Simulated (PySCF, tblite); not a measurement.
# C8H6Se: geometry, infrared bands and NMR shifts

Wanted: the infrared bands and NMR shifts of C8H6Se (`C#Cc1ccccc1[SeH]`), by calculation.

The runs use tblite 0.8.0 and PySCF 2.14.0, with density-fitted response routines of our own; the level of theory stands in each step. All values are computed, except where a source is named. Atoms are numbered from 0 throughout.

## Step 1: Starting geometry

15 atoms, charge 0, multiplicity 1; geometry from: force field or distance geometry start.

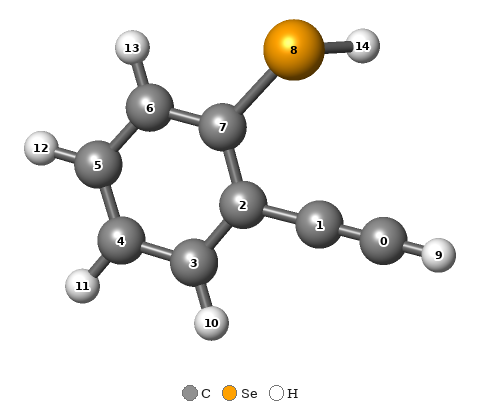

As it starts; carbon grey, selenium orange, hydrogen white, atoms numbered.

## Step 2: Relaxing the molecule with GFN2-xTB

Job settings and geometry (Å):

```
{"job": {"kind": "relax", "xc": "GFN2-xTB", "basis": "xTB"}, "charge": 0, "multiplicity": 1}
C      2.982000    -1.200900    -0.149400
C      1.811800    -0.844400    -0.110800
C      0.434400    -0.429900    -0.018600
C     -0.567200    -1.326700    -0.322100
C     -1.872600    -0.875400    -0.213500
C     -2.192200     0.415700     0.138200
C     -1.154600     1.300300     0.422200
C      0.166800     0.885000     0.350400
Se     1.603500     2.082200     0.738100
H      3.985200    -1.509500    -0.193200
H     -0.332000    -2.357500    -0.602100
H     -2.663400    -1.583600    -0.446700
H     -3.217900     0.753900     0.216300
H     -1.386100     2.318400     0.710300
H      2.397900     2.380400    -0.541000
```

On the command line:

```console
> OMP_NUM_THREADS=1 python probes_run.py task.json out
```

One launch serves the whole session: the jobs run in the order shown.

Standard output:

```text
step      E/eV     max force
  0    -632.85462    2.382
  1    -632.86795    5.284
  2    -632.97690    1.286
  3    -633.01414    0.695
  4    -633.03890    0.539
  5    -633.06803    0.501
  6    -633.08233    0.488
  7    -633.09716    0.295
  8    -633.10348    0.297
  9    -633.11145    0.268
 10    -633.11821    0.222
 11    -633.12321    0.167
 12    -633.12572    0.104
 13    -633.12732    0.129
 14    -633.12894    0.163
 15    -633.13052    0.159
 16    -633.13202    0.121
 17    -633.13388    0.131
 18    -633.13663    0.177
 19    -633.14015    0.235
 20    -633.14394    0.219
 21    -633.14755    0.145
 22    -633.15084    0.172
 23    -633.15470    0.174
 24    -633.15941    0.164
 25    -633.16361    0.190
 26    -633.16664    0.151
 27    -633.16872    0.268
 28    -633.17319    0.172
 29    -633.17704    0.146
 30    -633.18052    0.202
 31    -633.18393    0.206
 32    -633.18793    0.187
 33    -633.19180    0.147
 34    -633.19574    0.146
 35    -633.19916    0.138
 36    -633.19903    0.300
 37    -633.20385    0.149
 38    -633.20584    0.138
 39    -633.20988    0.084
 40    -633.21092    0.094
 41    -633.21322    0.103
 42    -633.21462    0.118
 43    -633.21692    0.130
 44    -633.21937    0.125
 45    -633.22190    0.106
 46    -633.22363    0.113
 47    -633.22285    0.270
 48    -633.22578    0.062
 49    -633.22630    0.054
 50    -633.22733    0.070
 51    -633.22797    0.093
 52    -633.22901    0.098
 53    -633.22957    0.071
 54    -633.23009    0.056
 55    -633.23052    0.055
 56    -633.23105    0.065
 57    -633.23145    0.059
 58    -633.23174    0.036
 59    -633.23200    0.041
 60    -633.23235    0.042
 61    -633.23271    0.041
 62    -633.23299    0.036
 63    -633.23320    0.033
 64    -633.23345    0.039
 65    -633.23376    0.039
 66    -633.23406    0.041
 67    -633.23427    0.042
 68    -633.23446    0.041
 69    -633.23475    0.044
 70    -633.23521    0.054
 71    -633.23575    0.055
 72    -633.23616    0.044
 73    -633.23641    0.039
 74    -633.23662    0.041
 75    -633.23688    0.040
 76    -633.23707    0.028
 77    -633.23716    0.020
 78    -633.23720    0.021
 79    -633.23723    0.019
 80    -633.23726    0.016
 81    -633.23729    0.019
 82    -633.23732    0.017
 83    -633.23734    0.011
 84    -633.23735    0.007
```

Along the way: (not every step is listed)

| step | energy from step 0 (eV) | largest force (eV/Å) |
| --- | --- | --- |
| 0 | 0.0000 | 2.3819 |
| 1 | -0.0133 | 5.2837 |
| 2 | -0.1223 | 1.2858 |
| 3 | -0.1595 | 0.6952 |
| 4 | -0.1843 | 0.5392 |
| 5 | -0.2134 | 0.5011 |
| 6 | -0.2277 | 0.4882 |
| 7 | -0.2425 | 0.2954 |
| 8 | -0.2489 | 0.2974 |
| 15 | -0.2759 | 0.1589 |
| 22 | -0.2962 | 0.1724 |
| 29 | -0.3224 | 0.1460 |
| 36 | -0.3444 | 0.3000 |
| 43 | -0.3623 | 0.1296 |
| 50 | -0.3727 | 0.0702 |
| 57 | -0.3768 | 0.0593 |
| 64 | -0.3788 | 0.0390 |
| 71 | -0.3811 | 0.0553 |
| 78 | -0.3826 | 0.0206 |
| 79 | -0.3826 | 0.0187 |
| 80 | -0.3826 | 0.0158 |
| 81 | -0.3827 | 0.0187 |
| 82 | -0.3827 | 0.0175 |
| 83 | -0.3827 | 0.0110 |
| 84 | -0.3827 | 0.0067 |

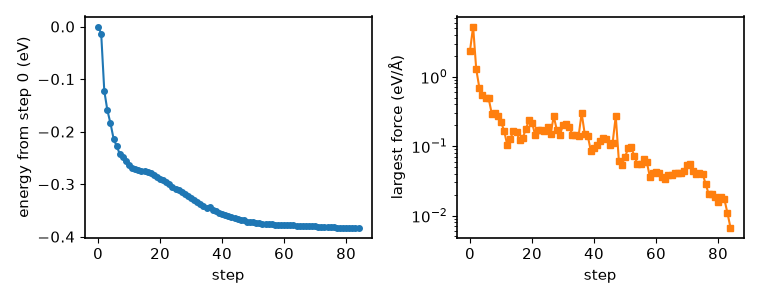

Energy and largest force along the relaxation.

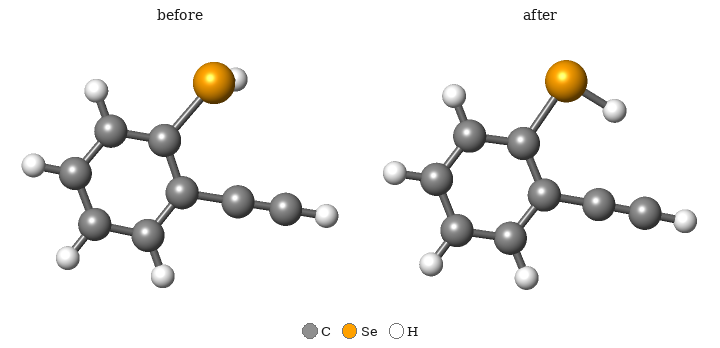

The geometry before (left) and after (right).

Close pairs (by a distance rule), those that changed most:

| bond | before (Å) | after (Å) | change (Å) |
| --- | --- | --- | --- |
| Se8–H14 | 1.535 | 1.444 | -0.091 |
| C1–C2 | 1.441 | 1.415 | -0.027 |
| C0–C1 | 1.224 | 1.202 | -0.022 |
| C2–C3 | 1.378 | 1.395 | +0.017 |
| C3–H10 | 1.094 | 1.080 | -0.013 |
| C4–C5 | 1.376 | 1.387 | +0.011 |
| C5–C6 | 1.393 | 1.382 | -0.011 |
| C2–C7 | 1.392 | 1.401 | +0.010 |

The end geometry stands in the next job.

## Step 3: Infrared spectrum with GFN2-xTB

Job settings and geometry (Å):

```
{"job": {"kind": "ir", "xc": "GFN2-xTB", "basis": "xTB"}, "charge": 0, "multiplicity": 1}
C      2.967916    -1.105203    -0.324409
C      1.827684    -0.740433    -0.214608
C      0.480460    -0.327774    -0.087869
C     -0.537810    -1.261680    -0.280711
C     -1.864437    -0.896122    -0.166419
C     -2.196928     0.413941     0.144088
C     -1.200572     1.351815     0.338516
C      0.136016     0.993794     0.225521
Se     1.447172     2.360376     0.512900
H      3.959830    -1.432561    -0.423512
H     -0.267074    -2.279434    -0.521420
H     -2.640034    -1.631538    -0.318915
H     -3.232729     0.705379     0.234420
H     -1.452859     2.375835     0.581928
H      2.568951     1.481595     0.278578
```

Standard output:

```text
mode    cm-1     km/mol
  1      99.7      0.01
  2     114.8      0.59
  3     166.2      0.67
  4     188.9     14.48
  5     215.4      2.15
  6     274.3      0.17
  7     318.7      0.02
  8     412.0      1.87
  9     470.4      3.23
 10     478.4      0.25
 11     493.1      3.34
 12     624.1      5.93
 13     625.4      8.64
 14     669.8     17.96
 15     676.7      1.63
 16     705.7      4.12
 17     773.5     30.60
 18     775.9      0.44
 19     871.9      0.01
 20     910.5      0.49
 21     924.4      0.01
 22    1002.4     39.81
 23    1090.5      0.13
 24    1142.4      8.04
 25    1178.0      0.39
 26    1222.6      3.15
 27    1242.6      0.35
 28    1311.0      1.15
 29    1404.8     21.75
 30    1443.3      6.57
 31    1553.5     13.25
 32    1577.5     21.64
 33    2065.1    185.32
 34    2242.7      0.49
 35    3055.5     14.17
 36    3080.5      0.64
 37    3086.8     39.07
 38    3096.7     53.87
 39    3393.7      8.08
```

Which atoms move in the most intense modes:

| cm⁻¹ | km/mol | atoms |
| --- | --- | --- |
| 670 | 18.0 | H9 79 %, C0 10 % |
| 774 | 30.6 | H12 25 %, H11 23 %, H13 16 %, H10 12 % |
| 1002 | 39.8 | C7 45 %, C3 25 %, C5 12 % |
| 1405 | 21.8 | C6 16 %, H12 15 %, C4 14 %, C2 13 % |
| 1578 | 21.6 | C3 27 %, C6 23 %, C4 20 %, C7 11 % |
| 2065 | 185.3 | H14 99 % |
| 3087 | 39.1 | H12 49 %, H10 39 % |
| 3097 | 53.9 | H11 50 %, H12 26 %, H10 15 % |

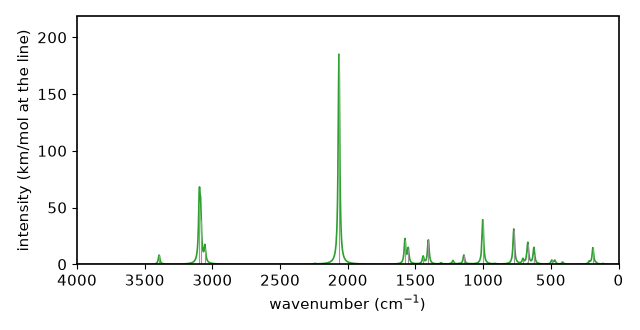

The infrared spectrum from these modes, unscaled. Lines are broadened to a width of 14 cm⁻¹ (Lorentzian).

## Step 4: Shielding tensors: PBE0/pcSseg-1

The job, as its differences from that of step 3:

```diff
@@ -1,2 +1,2 @@
-{"job": {"kind": "ir", "xc": "GFN2-xTB", "basis": "xTB"}, "charge": 0, "multiplicity": 1}
+{"job": {"kind": "nmr", "xc": "PBE0", "basis": "pcSseg-1"}, "charge": 0, "multiplicity": 1}
 C      2.967916    -1.105203    -0.324409
```

Method: GIAO PBE0/pcSseg-1 NMR shielding, non-relativistic, gas phase.

Standard output:

```text
coarse grid: 63608 points
cycle   1  E = -2708.9419196837  dE =  6.469e-01  |g| = 7.523e-01  |ddm| = 4.383e+00
cycle   2  E = -2708.9460550702  dE = -4.135e-03  |g| = 5.332e-01  |ddm| = 1.003e+00
cycle   3  E = -2708.9827466417  dE = -3.669e-02  |g| = 1.735e-01  |ddm| = 5.872e-01
cycle   4  E = -2708.9890960201  dE = -6.349e-03  |g| = 7.924e-02  |ddm| = 2.629e-01
cycle   5  E = -2708.9906740257  dE = -1.578e-03  |g| = 2.062e-02  |ddm| = 9.279e-02
cycle   6  E = -2708.9907793195  dE = -1.053e-04  |g| = 6.912e-03  |ddm| = 2.482e-02
cycle   7  E = -2708.9907913466  dE = -1.203e-05  |g| = 1.972e-03  |ddm| = 7.409e-03
cycle   8  E = -2708.9907922606  dE = -9.141e-07  |g| = 6.298e-04  |ddm| = 2.445e-03
final grid: 134976 points
cycle   9  E = -2708.9908482750  dE =  1.389e-07  |g| = 9.731e-04  |ddm| = 2.685e-03
cycle  10  E = -2708.9908476838  dE =  5.912e-07  |g| = 1.749e-03  |ddm| = 3.102e-03
cycle  11  E = -2708.9908485344  dE = -8.506e-07  |g| = 2.007e-04  |ddm| = 1.955e-03
cycle  12  E = -2708.9908485447  dE = -1.024e-08  |g| = 4.749e-05  |ddm| = 2.162e-04
cycle  13  E = -2708.9908485452  dE = -5.825e-10  |g| = 9.059e-06  |ddm| = 4.635e-05
converged SCF energy = -2708.9908485452

GIAO shielding tensors (ppm)
atom      isotropic    diamagn.    paramagn.     s11        s22        s33       span
  0 C       93.988     260.064    -166.077     33.056     51.868    197.039    163.982
  1 C       97.720     247.714    -149.994     -8.321      7.066    294.417    302.738
  2 C       62.923     255.001    -192.078    -33.963     63.945    158.787    192.750
  3 C       45.741     247.800    -202.059    -63.482     34.232    166.473    229.955
  4 C       57.394     253.125    -195.730    -48.214     41.972    178.425    226.639
  5 C       52.688     253.029    -200.341    -54.546     37.096    175.513    230.059
  6 C       53.959     250.324    -196.365    -54.432     47.938    168.372    222.804
  7 C       35.247     255.690    -220.443    -48.667      7.529    146.879    195.546
  8 Se    1680.949    2995.626   -1314.677   1123.393   1602.050   2317.404   1194.011
  9 H       28.526      34.157      -5.630     24.068     25.225     36.286     12.218
 10 H       23.832      30.746      -6.914     19.953     23.062     28.480      8.527
 11 H       24.419      29.612      -5.192     21.057     25.455     26.747      5.690
 12 H       24.245      29.297      -5.052     20.917     24.965     26.854      5.937
 13 H       24.074      30.568      -6.494     18.911     22.857     30.455     11.544
 14 H       26.225      28.643      -2.417     14.911     25.304     38.462     23.551
```

Wall time 37 s (1 thread of Arm Neoverse V2, shared host); peak memory 1 GiB.

Shifts follow as δ = σ(reference) − σ, with reference shieldings (ppm) from runs at the same level and on the same kind of geometry: 1H TMS 31.72, 13C TMS 186.9, 77Se Me2Se 1758. The references are single molecules in the gas phase.

| atoms | environment | σ (ppm) | δ (ppm) |
| --- | --- | --- | --- |
| C7 | substituted aromatic carbon | 35.2 | 151.7 |
| C3 | aromatic CH | 45.7 | 141.2 |
| C5 | aromatic CH | 52.7 | 134.2 |
| C6 | aromatic CH | 54.0 | 133.0 |
| C4 | aromatic CH | 57.4 | 129.5 |
| C2 | substituted aromatic carbon | 62.9 | 124.0 |
| C0 | terminal alkyne carbon | 94.0 | 92.9 |
| C1 | alkyne carbon | 97.7 | 89.2 |
| H10 | hydrogen on an aromatic CH | 23.83 | 7.88 |
| H13 | hydrogen on an aromatic CH | 24.07 | 7.64 |
| H12 | hydrogen on an aromatic CH | 24.25 | 7.47 |
| H11 | hydrogen on an aromatic CH | 24.42 | 7.30 |
| H14 | hydrogen on a selenium bonded to C | 26.23 | 5.49 |
| H9 | hydrogen on a terminal alkyne carbon | 28.53 | 3.19 |
| Se8 | selenium bonded to C, H | 1681 | 77 |

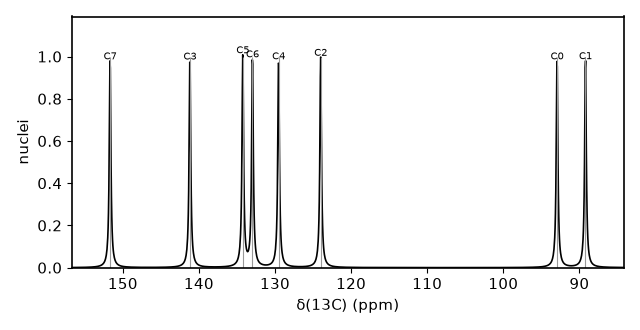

13C lines at the computed shifts, without couplings. Lines are broadened to a width of 0.25 ppm (Lorentzian).

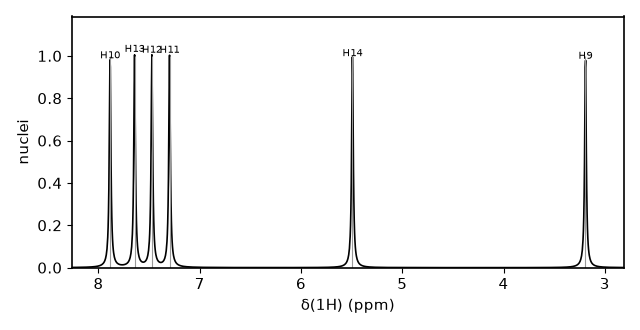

1H lines at the computed shifts, without couplings. Lines are broadened to a width of 0.02 ppm (Lorentzian).

Charges from the same density, by scheme (e):

| atoms | Mulliken | IAO | Hirshfeld | ESP fit |
| --- | --- | --- | --- | --- |
| C0 | -0.34 | -0.24 | -0.10 | -0.20 |
| C1 | 0.39 | -0.02 | -0.04 | -0.43 |
| C2 | -0.20 | -0.04 | -0.01 | 0.83 |
| C3 | 0.00 | -0.13 | -0.04 | -0.54 |
| C4 | -0.07 | -0.16 | -0.05 | 0.07 |
| C5 | -0.06 | -0.14 | -0.04 | -0.35 |
| C6 | -0.01 | -0.16 | -0.06 | 0.13 |
| C7 | -0.27 | -0.11 | -0.02 | -0.54 |
| Se8 | 0.00 | 0.07 | 0.02 | -0.11 |

ESP fit charges:

C0 -0.20; C1 -0.43; C2 0.83; C3 -0.54; C4 0.07; C5 -0.35; C6 0.13; C7 -0.54; Se8 -0.11; H9 0.26; H10 0.24; H11 0.12; H12 0.17; H13 0.16; H14 0.20

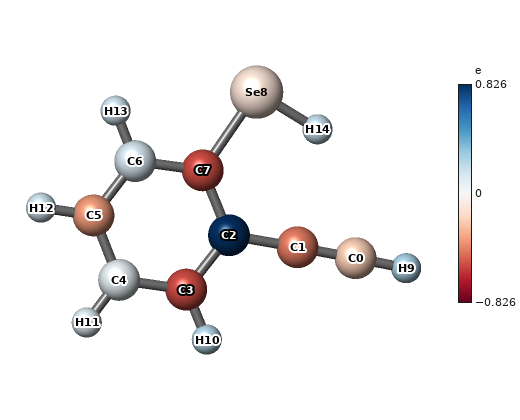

ESP fit charges, as colours on the atoms.

Mayer bond orders: C0–C1 2.33, C1–C2 0.97, C2–C3 1.42, C3–C4 1.46, C4–C5 1.41, C5–C6 1.46, C6–C7 1.38, C7–Se8 1.13, C7–C2 1.30.

Ring of atoms C2, C3, C4, C5, C6, C7: NICS(0) -7.6, NICS(1) -10.2, NICS(1)zz -24.2 ppm (means of both faces).

## Step 5: Outcome

| quantity | value |
| --- | --- |
| strongest single infrared mode (GFN2-xTB) | 2065 cm⁻¹, 185 km/mol |
| zero-point energy (GFN2-xTB) | 64.3 kcal/mol |
| 13C shifts against TMS (PBE0/pcSseg-1) | 151.7, 141.2, 134.2, 133.0, 129.5, 124.0, 92.9, 89.2 ppm |
| 1H shifts against TMS (PBE0/pcSseg-1) | 7.88, 7.64, 7.47, 7.30, 5.49, 3.19 ppm |
| 77Se shifts against Me2Se (PBE0/pcSseg-1) | 77 ppm |

**Reading.** Relaxing lowered the energy by 0.383 eV in 84 steps; the close pair that moved most is Se8–H14, from 1.535 to 1.444 Å. No mode is imaginary among the 39: a minimum at this level. The strongest single mode, at 2065 cm⁻¹, moves mainly H14. Unscaled tight-binding wavenumbers are off by several per cent, some by more. Its intensities can rank the bands wrongly. At PBE0/pcSseg-1: Shielding is most anisotropic at Se8 (span 1194 ppm, paramagnetic term -1315 ppm). NICS(1)zz of -24 ppm above the planar ring from C2 marks a diatropic (aromatic) ring current. Spin-orbit coupling is left out, which matters for shieldings and couplings at and beside the heavy atoms.
